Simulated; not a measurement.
# The band structure of Ga₂Se₂ bilayer

Ga₂Se₂ bilayer, a = 3.770 Å in the plane. The plot shows bands calculated with the PBE functional (a plane-wave cutoff of 420 eV and 12 × 12 × 1 k-points). Zero is the top of the valence band.

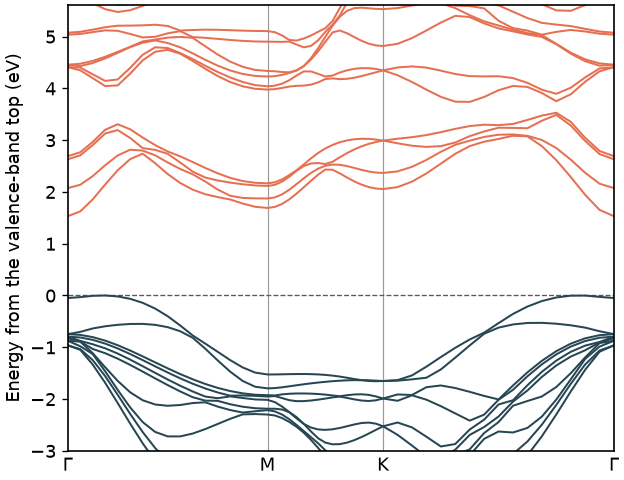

## Exercises

1. Where on the path is the highest filled state?
2. Where is the bottom of the conduction band?
3. Is the gap on this path direct, and how large is it?

## Answers

1. Between Γ and M (about 19 % of the way from Γ). Another maximum, between Γ and K (about 12 % of the way from Γ), lies only 2 meV lower.
2. At Γ.
3. Indirect, 1.53 eV; the smallest vertical gap is 1.58 eV.

PBE as a rule gives too small a gap, so the measured one is probably larger. Spin–orbit coupling isn't included.

Measured cost: 27 s on 8 threads of Arm Neoverse V2, shared host (SCF, bands and DOS, PBE-D3(BJ), GaSe, 8 atoms, k-mesh 12×12×1, cutoff 420 eV).
